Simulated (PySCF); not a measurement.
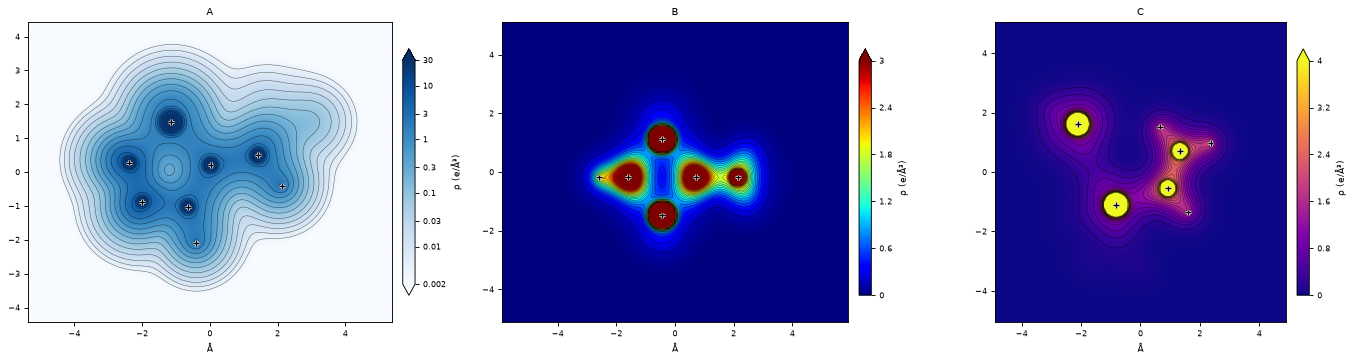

The electron density of 3 systems, each on a plane through atoms (crosses mark nuclei in the plane).

Computed with PBE0/pcSseg-1, SCF density, gas phase, non-relativistic in PySCF.

System 1: C₃H₁₂N₂Si₂, the plane of atoms Si4, N5 and Si6. Geometry: GFN2-xTB.

```tsv
atom	x (Å)	y (Å)	z (Å)
C	-2.1661	-0.7942	-1.1054
C	-1.2227	0.4075	-1.0355
N	-0.3355	0.3503	0.0877
Si	-0.5969	0.7444	1.7642
N	0.9792	0.0414	1.9625
Si	1.1707	-0.5050	0.3184
C	2.6483	0.1861	-0.6357
H	-2.7732	-0.8368	-0.2047
H	-1.5875	-1.7118	-1.1742
H	-2.8191	-0.7202	-1.9719
H	-0.6288	0.4504	-1.9554
H	-1.8167	1.3269	-0.9729
H	-0.6717	2.1829	2.0061
H	-1.6621	0.0040	2.4406
H	1.5314	-0.1171	2.7834
H	1.0772	-1.9656	0.1846
H	2.7049	1.2669	-0.5582
H	3.5756	-0.2274	-0.2537
H	2.5833	-0.0733	-1.6872
```

System 2: C₄H₆N₂S (SMILES CCc1cnns1), the plane of atoms C3, C2 and H12. Geometry: GFN2-xTB, normal-mode sample at 600 K.

```yaml
atoms:
  - { symbol: C, position_ang: [-1.8391, -0.2463, -0.4673] }
  - { symbol: C, position_ang: [-0.6942, 0.6684, -0.1113] }
  - { symbol: C, position_ang: [0.6546, 0.1866, -0.1507] }
  - { symbol: C, position_ang: [1.5670, -0.0415, 0.9116] }
  - { symbol: N, position_ang: [2.7379, -0.5689, 0.4737] }
  - { symbol: N, position_ang: [2.7770, -0.7796, -0.7250] }
  - { symbol: S, position_ang: [1.3268, -0.4686, -1.5971] }
  - { symbol: H, position_ang: [-2.7966, 0.3687, -0.5240] }
  - { symbol: H, position_ang: [-1.6188, -0.7419, -1.4450] }
  - { symbol: H, position_ang: [-1.9750, -0.9663, 0.2922] }
  - { symbol: H, position_ang: [-0.7434, 1.6476, -0.7932] }
  - { symbol: H, position_ang: [-1.0680, 1.0310, 0.9161] }
  - { symbol: H, position_ang: [1.6539, 0.2188, 1.9764] }
```

System 3: C₆H₁₄OP₂, the plane of atoms C1, C2 and P3. Geometry: GFN2-xTB.

```yaml
atoms:
  - { symbol: C, position_ang: [-1.0687, -1.8045, 1.4168] }
  - { symbol: C, position_ang: [-0.3986, -1.5927, 0.2911] }
  - { symbol: P, position_ang: [-0.4066, -0.0473, -0.6822] }
  - { symbol: C, position_ang: [-1.4096, 0.2632, -2.0323] }
  - { symbol: C, position_ang: [-0.5937, 1.2959, 0.5483] }
  - { symbol: P, position_ang: [-2.3922, 1.4787, 0.9963] }
  - { symbol: C, position_ang: [1.3365, 0.1463, -1.2736] }
  - { symbol: O, position_ang: [2.2365, 0.6489, -0.3274] }
  - { symbol: C, position_ang: [2.6864, -0.3092, 0.5995] }
  - { symbol: H, position_ang: [-1.5422, -0.9973, 1.9556] }
  - { symbol: H, position_ang: [-1.1503, -2.7860, 1.8564] }
  - { symbol: H, position_ang: [0.0325, -2.4247, -0.2633] }
  - { symbol: H, position_ang: [-2.4486, 0.0211, -1.8056] }
  - { symbol: H, position_ang: [-1.0630, -0.3191, -2.8876] }
  - { symbol: H, position_ang: [-0.2078, 2.2057, 0.0789] }
  - { symbol: H, position_ang: [-0.0120, 1.0675, 1.4469] }
  - { symbol: H, position_ang: [-2.2478, 2.7462, 1.5599] }
  - { symbol: H, position_ang: [-2.7677, 2.0085, -0.2300] }
  - { symbol: H, position_ang: [1.6874, -0.8095, -1.6959] }
  - { symbol: H, position_ang: [1.2764, 0.8860, -2.0809] }
  - { symbol: H, position_ang: [3.3889, 0.2034, 1.2540] }
  - { symbol: H, position_ang: [1.8614, -0.7175, 1.1933] }
  - { symbol: H, position_ang: [3.1978, -1.1366, 0.0917] }
```

Q: Match each panel to its system.

A: Panel A is system 2, C₄H₆N₂S: the plane holds C, N, S and H. N–N (1.22 Å): ρ at the midpoint is about 3.3 e/Å³. Panel B is system 1, C₃H₁₂N₂Si₂: the plane holds C, N, Si and H. C–N (1.43 Å): ρ at the midpoint is about 1.9 e/Å³. Panel C is system 3, C₆H₁₄OP₂: the plane holds C, P and H. C–C (1.33 Å): ρ is about 2.3 e/Å³ halfway.

Cost: 3 timed runs behind this (PBE0/pcSseg-1 NMR shielding; inputs of 13 to 23 atoms) needed 35 s to 2.3 min of wall time each, on one thread of Arm Neoverse N1. The hosts were shared with other jobs.
